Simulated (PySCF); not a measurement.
# C5H5OP: a tour of settings, part 2 of 2

PySCF 2.14.0. Atoms count from 0. Earlier steps stand in the parts before.

### Step 6. J couplings: OPBE/IGLO-II

Job settings and geometry (Å):

```
{"job": {"kind": "j", "xc": "OPBE", "basis": "IGLO-II", "scf": {"conv": 1e-07}}, "charge": 0, "multiplicity": 1}
C     -1.909752    -1.005716     0.505456
C     -1.246245     0.145671     0.489428
C      0.110857     0.296123     0.015304
C      0.845896     1.452287    -0.023251
P      2.455026     1.173360    -0.676561
C      2.002315    -0.468543    -0.840951
O      0.766730    -0.781066    -0.445971
H     -1.458745    -1.918121     0.154538
H     -2.919889    -1.068188     0.869005
H     -1.701983     1.059916     0.842238
H      0.473231     2.403767     0.307711
H      2.583758    -1.290175    -1.222973
```

Level: OPBE/IGLO-II indirect spin-spin coupling, non-relativistic, gas phase.

Output:

```text
final grid: 106040 points
cycle   1  E = -609.8989829134  dE =  1.044e+00  |g| = 5.603e-01  |ddm| = 3.218e+00
cycle   2  E = -609.7746075892  dE =  1.244e-01  |g| = 9.176e-01  |ddm| = 1.175e+00
cycle   3  E = -609.9514279608  dE = -1.768e-01  |g| = 2.535e-01  |ddm| = 8.845e-01
cycle   4  E = -609.9645636117  dE = -1.314e-02  |g| = 1.100e-01  |ddm| = 2.827e-01
cycle   5  E = -609.9670559815  dE = -2.492e-03  |g| = 5.132e-02  |ddm| = 1.258e-01
cycle   6  E = -609.9677832255  dE = -7.272e-04  |g| = 1.304e-02  |ddm| = 5.322e-02
cycle   7  E = -609.9678202856  dE = -3.706e-05  |g| = 6.600e-03  |ddm| = 1.454e-02
cycle   8  E = -609.9678309379  dE = -1.065e-05  |g| = 1.515e-03  |ddm| = 5.487e-03
cycle   9  E = -609.9678315478  dE = -6.099e-07  |g| = 2.536e-04  |ddm| = 1.609e-03
cycle  10  E = -609.9678315629  dE = -1.516e-08  |g| = 8.202e-05  |ddm| = 3.127e-04
converged SCF energy = -609.9678315629

Indirect spin-spin couplings (Hz)
  i      j    bonds     total        FC       PSO       DSO        SD
  0 C    1 C    1     63.588    71.514    -8.096     0.170         -
  0 C    2 C    2     -2.712    -2.774     0.066    -0.003         -
  0 C    3 C    3      3.862     3.252     0.686    -0.077         -
  0 C    4 P    4     -2.738    -1.695    -0.053    -0.106    -0.883
  0 C    6 O    3     -1.593    -1.461    -0.112    -0.020         -
  0 C    7 H    1    135.057   134.336     0.033     0.688         -
  0 C    8 H    1    136.415   135.648     0.152     0.615         -
  0 C    9 H    2     -2.592    -0.999    -1.070    -0.522         -
  0 C   10 H    4     -0.331    -0.442     0.392    -0.281         -
  0 C   11 H    5     -0.545    -0.506     0.185    -0.224         -
  1 C    2 C    1     61.020    63.441    -2.738     0.317         -
  1 C    3 C    2      6.595     6.530     0.062     0.002         -
  1 C    4 P    3      1.748     1.025     0.328    -0.111     0.506
  1 C    5 C    3      4.269     4.155     0.208    -0.094         -
  1 C    6 O    2    -11.111   -11.364     0.262    -0.009         -
  1 C    7 H    2     -4.096    -2.402    -1.256    -0.438         -
  1 C    8 H    2     -1.255     0.374    -1.148    -0.481         -
  1 C    9 H    1    138.034   137.082     0.006     0.947         -
  1 C   10 H    3      2.790     2.814    -0.066     0.043         -
  1 C   11 H    4      0.682     0.722     0.340    -0.380         -
  2 C    3 C    1     62.113    68.258    -6.475     0.330         -
  2 C    4 P    2     -5.441    -2.915    -1.041    -0.004    -1.481
  2 C    5 C    2      5.909     6.255    -0.345     0.000         -
  2 C    6 O    1     28.854    23.027     6.002    -0.176         -
  2 C    7 H    3      8.204     8.284    -0.172     0.092         -
  2 C    8 H    3     11.898    11.977     0.310    -0.388         -
  2 C    9 H    2      8.321     8.786    -0.473     0.008         -
  2 C   10 H    2      7.195     8.421    -1.051    -0.176         -
  2 C   11 H    3     10.407    10.566     0.459    -0.617         -
  3 C    4 P    1    -66.843   -45.251   -23.642     0.228     1.822
  3 C    5 C    2      1.136     1.364    -0.268     0.040         -
  3 C    6 O    2      0.317    -0.743     1.057     0.003         -
  3 C    7 H    4     -1.004    -1.088     0.366    -0.282         -
  3 C    8 H    4     -0.299    -0.418     0.409    -0.290         -
  3 C    9 H    3      1.607     1.716    -0.234     0.124         -
  3 C   10 H    1    151.209   150.406    -0.231     1.034         -
  3 C   11 H    3      4.124     4.387     0.298    -0.561         -
  4 P    5 C    1    -87.014   -58.005   -37.531     0.247     8.275
  4 P    6 O    2     17.527     5.495    14.620     0.039    -2.626
  4 P    7 H    5      0.342     0.686     0.226    -0.355    -0.214
  4 P    8 H    5      0.381     0.591     0.264    -0.419    -0.056
  4 P    9 H    4     -0.438    -0.585     0.352    -0.396     0.190
  4 P   10 H    2     36.317    40.680    -4.112    -0.479     0.229
  4 P   11 H    2     40.610    46.441    -5.289    -0.584     0.042
  5 C    6 O    1     38.224    31.155     7.219    -0.150         -
  5 C    7 H    5     -0.461    -0.493     0.197    -0.165         -
  5 C    8 H    5     -0.472    -0.429     0.279    -0.322         -
  5 C    9 H    4      0.575     0.637     0.332    -0.394         -
  5 C   10 H    3      7.255     7.528     0.266    -0.539         -
  5 C   11 H    1    168.401   167.958    -0.667     1.110         -
  6 O    8 H    4      0.203     0.230    -0.176     0.149         -
  6 O    9 H    3     -5.632    -5.839    -0.040     0.247         -
  6 O   10 H    3     -3.336    -3.673     0.028     0.309         -
  6 O   11 H    2    -18.777   -19.783     0.891     0.115         -
  7 H    8 H    2     -4.324    -4.388     3.516    -3.452         -
  7 H    9 H    3     14.997    15.592     2.613    -3.208         -
  7 H   10 H    5      0.511     0.622     1.151    -1.262         -
  7 H   11 H    6      0.534     0.550     0.271    -0.287         -
  8 H    9 H    3     10.404    10.855     0.208    -0.659         -
  8 H   10 H    5      0.626     0.687     0.803    -0.864         -
  8 H   11 H    6      0.420     0.516     0.954    -1.049         -
  9 H   11 H    5      0.324     0.483     1.420    -1.579         -
 10 H   11 H    4      0.515     0.875     1.954    -2.314         -
```

Wall time 26 s (1 thread of Intel Xeon Platinum 8488C, shared host); peak memory 0.66 GiB.

This run: J(C5,H11) 168.4 Hz, J(C3,H10) 151.2 Hz, J(C1,H9) 138.0 Hz.

### Step 7. Run by run: spin-spin couplings

Couplings (Hz), with basis size and wall time:

| run | C5–H11 | C3–H10 | C1–H9 | C0–H8 | C0–H7 | P4–C5 | C0–C1 | functions | time |
| --- | --- | --- | --- | --- | --- | --- | --- | --- | --- |
| PBE0/def2-TZVP | 184.7 | 164.1 | 154.0 | 151.9 | 150.5 | -62.3 | 71.6 | 253 | 41 s |
| OPBE/IGLO-II | 168.4 | 151.2 | 138.0 | 136.4 | 135.1 | -87.0 | 63.6 | 197 | 26 s |

### Step 8. Comparing the runs: electronic excitations

Excitations and ground-state properties, with basis size and wall time:

| run | lowest singlet (eV) | brightest (eV) | f | gap (eV) | α (Å³) | μ (D) | functions | time |
| --- | --- | --- | --- | --- | --- | --- | --- | --- |
| WP04/def2-SVPD | 4.72 | 4.72 | 0.009 | 4.18 | 12.82 | 0.99 | 187 | 26 s |
| HF/def2-SVPD in cyclohexane | 4.96 | 6.20 | 0.955 | 10.28 | 14.89 | 1.62 | 187 | 8.4 s |

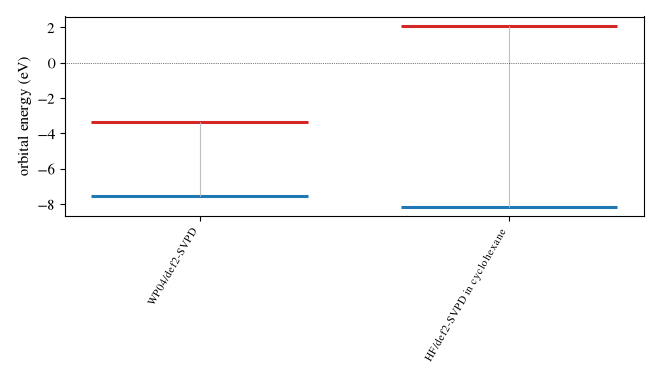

HOMO (blue) and LUMO (red) run by run.

### Step 9. Summary of results

This closing draws on all 2 parts.

```
                                           quantity                                  value
     largest coupling of the table (PBE0/def2-TZVP)               ¹J(C,H) C5–H11, 184.7 Hz
¹³C shifts against TMS (PBE0/pcSseg-1, cyclohexane)  190.5, 167.8, 134.5, 133.0, 122.7 ppm
 ¹H shifts against TMS (PBE0/pcSseg-1, cyclohexane)       9.02, 7.26, 6.97, 6.36, 5.71 ppm
³¹P shifts against PH3 (PBE0/pcSseg-1, cyclohexane)                              426.4 ppm
¹⁷O shifts against H2O (PBE0/pcSseg-1, cyclohexane)                              346.4 ppm
                    lowest singlet (WP04/def2-SVPD)            4.72 eV (263 nm), f = 0.009
                                     lowest triplet                                2.70 eV
           range of J(C5,H11), mean over like pairs                      168.4 to 184.7 Hz
                        range of the lowest singlet                        4.72 to 4.96 eV
```

In words: Single values in the summary come from the first sound run of each kind (PBE0/def2-TZVP; PBE0/pcSseg-1; WP04/def2-SVPD), which need not be the best level. In the run at PBE0/def2-TZVP, the largest coupling of the table is C5–H11, 184.7 Hz, of which the Fermi-contact term gives 183.9 Hz. Couplings across rotatable bonds belong to this one conformer; where others are populated, the observed values are averages. NICS(1)zz of -25 ppm above the planar ring from C2 marks a diatropic (aromatic) ring current. The first singlet state (HOMO→LUMO+1 0.55, HOMO−1→LUMO 0.43) lies at 4.72 eV and is weak. The lowest triplet lies 2.02 eV below the lowest singlet. The coupling C5–H11, as a mean over pairs of its kind, runs from 168.4 Hz (OPBE/IGLO-II) to 184.7 Hz (PBE0/def2-TZVP). The lowest singlet runs from 4.72 eV (WP04/def2-SVPD) to 4.96 eV (HF/def2-SVPD in cyclohexane), while the orbital gap spans 4.18 to 10.28 eV. The lowest state need not be the same one in every run. The runs solved for a few states only, so the brightest column depends on that window. Couplings from bases without tight functions are rough.
